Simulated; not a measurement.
## What a change does: single-point calculation on C5Si4

System: C5Si4.
Method of run 1: RKS PBE0-D4/def2-TZVP.

The geometry comes from this level: PBE0-D4/def2-SVP. Text and figures count atoms from 1; the logs count them from 0 in places.

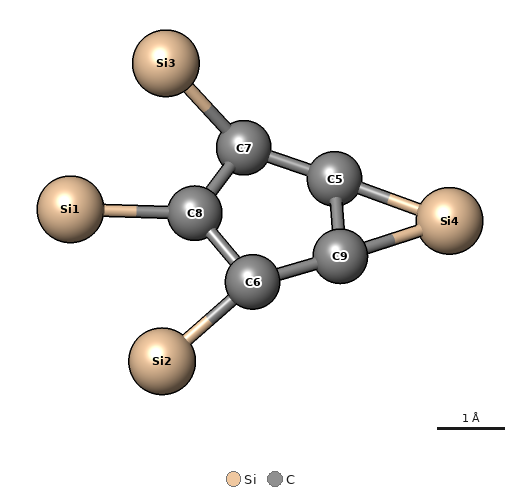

**Figure 1.** The input geometry (ball-and-stick view, seen at a tilt; atoms are numbered from 1 in the order of the input).

### Input, run 1
```yaml
crystal:
  periodic: [false, false, false]
  atoms:
    - {symbol: Si, position_ang: [-2.148094, -0.347148, -1.507976]}
    - {symbol: Si, position_ang: [-0.044930, 1.035259, -2.336755]}
    - {symbol: Si, position_ang: [-1.954547, -1.372300, 0.916235]}
    - {symbol: Si, position_ang: [2.484133, 0.414690, 1.759763]}
    - {symbol: C, position_ang: [0.711733, 0.142984, 1.371081]}
    - {symbol: C, position_ang: [0.700573, 0.125346, -0.961485]}
    - {symbol: C, position_ang: [-0.645382, -0.121517, 0.995505]}
    - {symbol: C, position_ang: [-0.624586, -0.107071, -0.444816]}
    - {symbol: C, position_ang: [1.521099, 0.229756, 0.208438]}
basis:
  gaussian: {orbitals: def2-TZVP, initial_orbitals: start.molden}
hamiltonian: {xc: pbe0, dispersion: d4}
scf: {omitted_lower_state_checks: [starts]}
output: {orbitals: {seedname: orbitals}}
```

Launched with:
```bash
dft run in.yaml --threads 4 --pin off --events-out ev --progress --plain --max-ram 4787MiB
```

Hardware: 4 threads of Intel Xeon, 63 GiB of memory available, shared host.

### Output (run 1)
```
Functional definition: PBE0
  parameter a = 0.25
  parameter kappa = 0.804
  parameter beta = 0.06672455060314922
  exchange = (1 - a)*pbe_x(kappa = kappa, mu = beta*pi^2/3) + a*exact_x
  correlation = pbe_c(beta = beta)
these checks for a lower state are left out or cut short: starts
1972 factors; their error is unknown
mean field evaluation 1: about -36665.7028 eV, gradient 1.6e2 eV
mean field evaluation 2: about -36670.5079 eV, gradient 4.8e0 eV
mean field evaluation 4: about -36670.6862 eV, gradient 5.7e-1 eV
mean field evaluation 8: about -36670.6867 eV, gradient 2.1e-5 eV
mean field -36670.68673357 eV, -1347.6228811746 hartree, gradient 2.1e-5 eV, S^2 0.000000; 0 other end points of the search recorded, 0 dependent functions left out
reference -36670.68676554 eV, -1347.6228823495 hartree; 43, 43 occupied and 260, 260 virtual orbitals, 1972 factors
Total energy: -36671.22958459 eV, -1347.6428305816 hartree
Checks for a lower state left out: starts
```

The input of run 2 differs as follows (lines with − go, lines with + come):
```diff
-hamiltonian: {xc: pbe0, dispersion: d4}
+hamiltonian: {xc: r2scan, dispersion: d4}
-output: {orbitals: {seedname: orbitals}}
+output: {forces: true, orbitals: {seedname: orbitals}}
```

Predict how the results change.

The total energies belong to different models, so their difference says nothing on which is more stable or more accurate. The HOMO goes from −5.70 to −5.05 eV. The LUMO goes from −3.50 to −4.22 eV.

### Output (run 2)
```
Functional definition: r2SCAN
  parameter k0 = 0.174
  parameter k1 = 0.065
  parameter a1 = 4.9479
  exchange = r2scan_x(k0 = k0, k1 = k1, a1 = a1)
  correlation = r2scan_c
these checks for a lower state are left out or cut short: starts
1908 factors; their error is unknown
mean field evaluation 1: about -36684.0753 eV, gradient 9.4e0 eV
mean field evaluation 2: about -36684.1609 eV, gradient 1.5e-1 eV
mean field evaluation 4: about -36684.1172 eV, gradient 1.6e-3 eV
mean field evaluation 8: about -36684.1172 eV, gradient 1.4e-5 eV
mean field -36684.11717740 eV, -1348.1164408817 hartree, gradient 1.4e-5 eV, S^2 0.000000; 0 other end points of the search recorded, 0 dependent functions left out
the calculation of the forces begins
reference -36684.11718966 eV, -1348.1164413324 hartree; 43, 43 occupied and 260, 260 virtual orbitals, 1908 factors
Total energy: -36684.26369942 eV, -1348.1218254668 hartree
Atom 0 at    -2.148094    -0.347148    -1.507976 Å, force     0.179440     0.026854     0.121391 eV/Å
Atom 1 at    -0.044930     1.035259    -2.336755 Å, force    -0.072186    -0.080643     0.086768 eV/Å
Atom 2 at    -1.954547    -1.372300     0.916235 Å, force     0.052427     0.089776    -0.101780 eV/Å
Atom 3 at     2.484133     0.414690     1.759763 Å, force    -0.218508    -0.033640    -0.157686 eV/Å
Atom 4 at     0.711733     0.142984     1.371081 Å, force    -0.092958     0.105560     0.243703 eV/Å
Atom 5 at     0.700573     0.125346    -0.961485 Å, force     0.125412     0.107643     0.035375 eV/Å
Atom 6 at    -0.645382    -0.121517     0.995505 Å, force     0.076928    -0.079114     0.115075 eV/Å
Atom 7 at    -0.624586    -0.107071    -0.444816 Å, force    -0.285690    -0.045274    -0.196307 eV/Å
Atom 8 at     1.521099     0.229756     0.208438 Å, force     0.235134    -0.091162    -0.146539 eV/Å
Dipole moment:    -0.162857    -0.024341    -0.118158 e Å
Checks for a lower state left out: starts
```

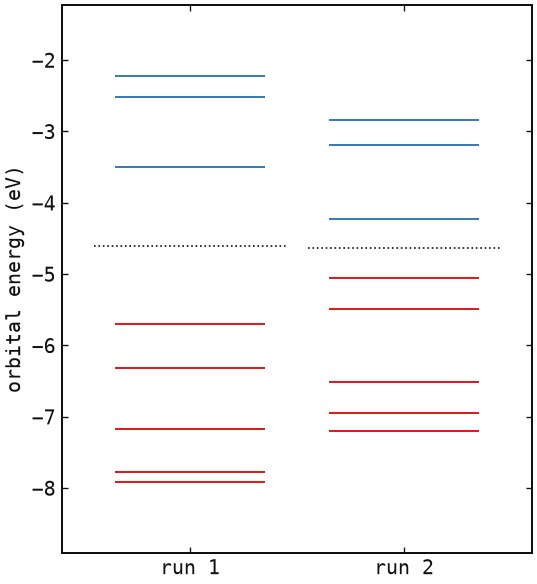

**Figure 2.** The five highest filled and three lowest empty orbital energies of the two runs; the dotted lines part filled from empty levels. The HOMO–LUMO gap is 2.20 eV in run 1 and 0.83 eV in run 2.

### The two runs side by side

| quantity | run 1 | run 2 |
| --- | --- | --- |
| outcome | converged | converged |
| total energy (hartree) | −1347.642831 | −1348.121825 |
| HOMO (eV) | −5.70 | −5.05 |
| LUMO (eV) | −3.50 | −4.22 |
| basis functions | 303 | 303 |
| dipole moment (D) | – | 0.97 |
| largest force (eV/Å) | – | 0.350 |
| wall time (shared host) | 6.5 s | 8 s |
